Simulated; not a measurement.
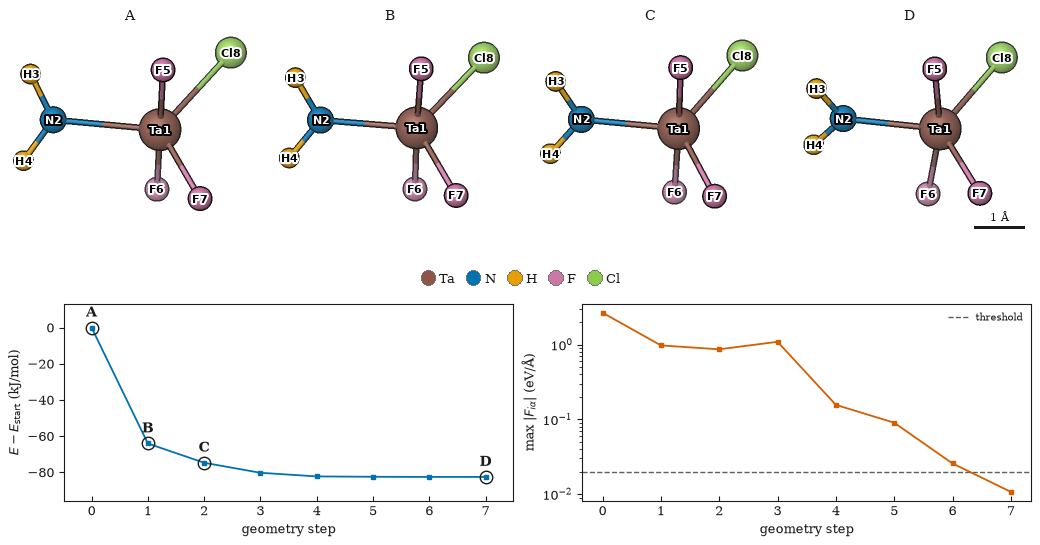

Frames of a relaxation of TaNH2ClF3, marked on the history of the run. Style: ball-and-stick. Shown at a tilt.

The run prepares the start of a later molecular dynamics calculation, from a guessed geometry.

The calculation used RKS PBE/def2-SVP. (no spin polarisation; force threshold 0.02 eV/Å; at most 40 steps)

Q: Describe the path.

A: Over 7 geometry steps the energy falls by 82.5 kJ/mol. Largest force component: 2.7 eV/Å at the start, 0.011 eV/Å at the end. The largest move after the best rigid fit is that of H4, 0.54 Å. Largest moves by element: H 0.54 Å, F 0.25 Å, Cl 0.21 Å, N 0.21 Å, Ta 0.02 Å. Among the contacts that change: Ta1–N2 2.160 → 1.965 Å, Ta1–Cl8 2.470 → 2.321 Å, Ta1–F7 1.930 → 1.890 Å, N2–H3 1.060 → 1.025 Å. Bond angles that change, for instance: F5–Ta1–F6 180.0° → 168.4°, H3–N2–H4 120.0° → 112.8°, N2–Ta1–F5 90.0° → 85.0°. Among other motions, groups turn about Ta1–N2 by about 35°. From step 0 to 1: Cl8 moves most (0.20 Å), energy −64.0 kJ/mol. From step 1 to 2: H4 moves most (0.19 Å), energy −10.7 kJ/mol. From step 2 to 7: H4 moves most (0.26 Å), energy −7.83 kJ/mol.

Run time: the PBE/def2-SVP relaxation behind this (8 atoms in its input) needed 13 s of wall time on 4 threads of Arm Neoverse V2, with a peak memory of 0.18 GiB. Command: `dft run input.yaml --threads 4 --pin off --max-ram 5120MiB --backend cpu --events-out ev --progress --plain --runs-dir out`. The host was shared, so the time is rough. The program was a development build.
